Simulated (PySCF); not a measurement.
# NMR shielding calculation, with input and output: C$_{5}$H$_{2}$F$_{4}$S

The run: NMR shielding calculation of C$_{5}$H$_{2}$F$_{4}$S, SMILES Fc1cscc1C(F)(F)F. Method and program: GIAO PBE/6-311G** NMR shielding, non-relativistic, gas phase (PySCF 2.14.0).

The geometry comes from this level: GFN2-xTB. It belongs to a series of runs on one base structure; here: PBE/6-311G**; grid level 4. Figures and captions count atoms from 1; the log counts them from 0 in places.

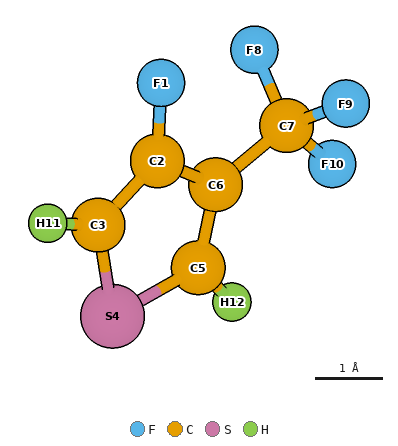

The structure (ball-and-stick view, seen at a tilt; atoms are numbered from 1 in the order of the input). Bond lengths as drawn: C–C 1.36 to 1.49 Å, C–F 1.33 to 1.34 Å, C–H 1.07 Å and C–S 1.71 Å.

**Input**
```
{"job": {"kind": "nmr", "xc": "PBE", "basis": "6-311G**", "pop": true, "grid": 4}, "charge": 0, "multiplicity": 1}
F      0.689645    -2.080095     0.389134
C      0.853504    -0.793530     0.084716
C      2.061693    -0.226901    -0.170976
S      1.894803     1.441338    -0.525104
C      0.199617     1.374669    -0.330311
C     -0.230030     0.121632    -0.004825
C     -1.657418    -0.254728     0.230903
F     -2.085860    -1.196882    -0.622087
F     -1.863055    -0.731516     1.467399
F     -2.480262     0.795399     0.084766
H      3.021473    -0.700964    -0.166930
H     -0.402911     2.250893    -0.462712
```

The first line tells a small driver script what to run in PySCF; the rest is the geometry in Å.

Hardware: 1 CPU thread, shared host.

Launched with:
```bash
OMP_NUM_THREADS=1 python <driver script> task.json out
```

**Output**
```
coarse grid: 12640 points
cycle   1  E = -988.4774506181  dE =  1.800e+00  |g| = 1.048e+00  |ddm| = 3.512e+00
cycle   2  E = -988.0568972708  dE =  4.206e-01  |g| = 1.949e+00  |ddm| = 2.235e+00
cycle   3  E = -988.6468932945  dE = -5.900e-01  |g| = 1.438e-01  |ddm| = 1.496e+00
cycle   4  E = -988.6474224599  dE = -5.292e-04  |g| = 1.284e-01  |ddm| = 2.182e-01
cycle   5  E = -988.6514700184  dE = -4.048e-03  |g| = 3.596e-02  |ddm| = 1.486e-01
cycle   6  E = -988.6517961322  dE = -3.261e-04  |g| = 1.308e-02  |ddm| = 4.288e-02
cycle   7  E = -988.6518334710  dE = -3.734e-05  |g| = 4.618e-03  |ddm| = 1.421e-02
cycle   8  E = -988.6518374670  dE = -3.996e-06  |g| = 1.718e-03  |ddm| = 4.907e-03
final grid: 318496 points
cycle   9  E = -988.6794314624  dE = -6.680e-05  |g| = 1.605e-02  |ddm| = 4.752e-02
cycle  10  E = -988.6792260947  dE =  2.054e-04  |g| = 3.348e-02  |ddm| = 3.931e-02
cycle  11  E = -988.6794776854  dE = -2.516e-04  |g| = 4.693e-03  |ddm| = 3.201e-02
cycle  12  E = -988.6794832576  dE = -5.572e-06  |g| = 1.796e-03  |ddm| = 5.516e-03
cycle  13  E = -988.6794840239  dE = -7.664e-07  |g| = 3.942e-04  |ddm| = 1.856e-03
cycle  14  E = -988.6794840504  dE = -2.653e-08  |g| = 9.691e-05  |ddm| = 3.976e-04
cycle  15  E = -988.6794840518  dE = -1.332e-09  |g| = 5.968e-05  |ddm| = 1.248e-04
cycle  16  E = -988.6794840527  dE = -9.031e-10  |g| = 1.017e-05  |ddm| = 6.589e-05
```

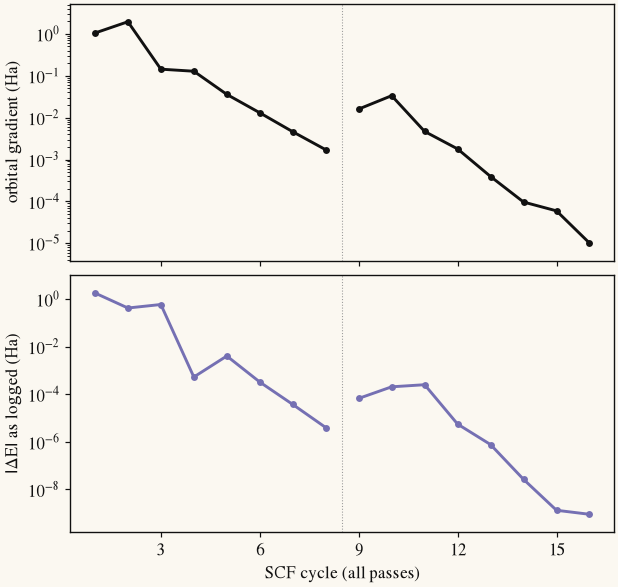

Convergence of the self-consistent field: orbital gradient and size of the energy change against the SCF cycle. The dotted line marks the change from a coarse to the final integration grid. The first 8 cycles use a coarse grid, the final grid takes over at cycle 9, and the field converges after 16 cycles in all.

```
converged SCF energy = -988.6794840527

GIAO shielding tensors (ppm)
atom      isotropic    diamagn.    paramagn.     s11        s22        s33       span
  0 F      287.711     471.674    -183.963    170.530    275.234    417.368    246.838
  1 C       24.718     246.418    -221.700    -33.024     43.675     63.503     96.526
  2 C       77.427     262.612    -185.185     15.772     69.916    146.593    130.821
  3 S      319.642    1054.707    -735.065    172.285    328.295    458.345    286.060
  4 C       59.708     257.625    -197.917    -22.078     47.795    153.408    175.486
  5 C       59.742     268.693    -208.951      1.571     45.505    132.150    130.580
  6 C       53.806     245.228    -191.423     43.125     54.877     63.415     20.290
  7 F      226.008     470.540    -244.532    153.206    216.057    308.762    155.556
  8 F      226.050     470.562    -244.513    153.314    216.114    308.722    155.408
  9 F      246.862     469.983    -223.121    172.613    224.426    343.547    170.935
 10 H       25.501      30.498      -4.997     22.254     26.305     27.945      5.690
 11 H       24.735      31.559      -6.824     21.440     24.959     27.807      6.368
```

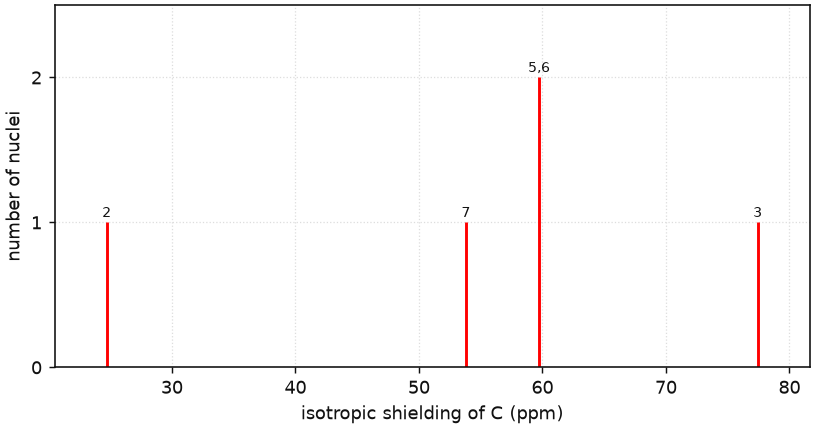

Isotropic shieldings of the carbon nuclei in this fixed geometry, labelled by atom number; shielding grows to the right, so chemical shift grows to the left. The least shielded is C2 (24.7 ppm), the most shielded C3 (77.4 ppm).

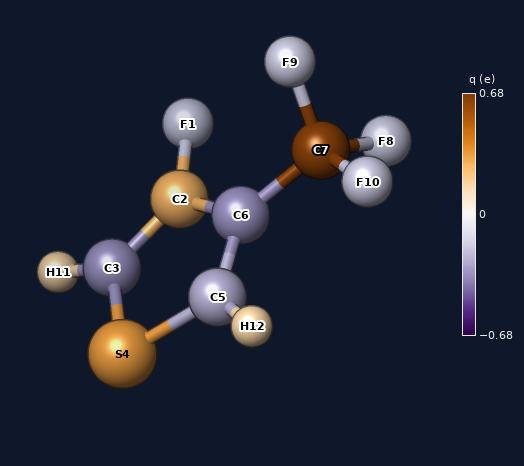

Mulliken charges, as the colour of each atom (ball-and-stick view, seen at a tilt; atoms are numbered from 1 in the order of the input; Mulliken charges depend strongly on the basis). By element: F −0.18 to −0.16, C −0.32 to +0.65, S +0.33 and H +0.15 to +0.16 e.

**Key numbers**

| quantity | value |
| --- | --- |
| outcome | converged |
| total energy | −988.679484 hartree |
| HOMO | −6.32 eV |
| LUMO | −1.91 eV |
| dipole moment | 2.75 D |
| isotropic shielding, F | 226.0 to 287.7 ppm |
| isotropic shielding, C | 24.7 to 77.4 ppm |
| isotropic shielding, S | 319.6 ppm |
| isotropic shielding, H | 24.7 to 25.5 ppm |
| wall time | 65 s |
| peak memory | 0.74 GiB |

**Notes**

Settings chosen away from the usual ones: PBE/6-311G**; grid level 4.

Hardware: one thread of Arm Neoverse V2. The machine was shared with other jobs.
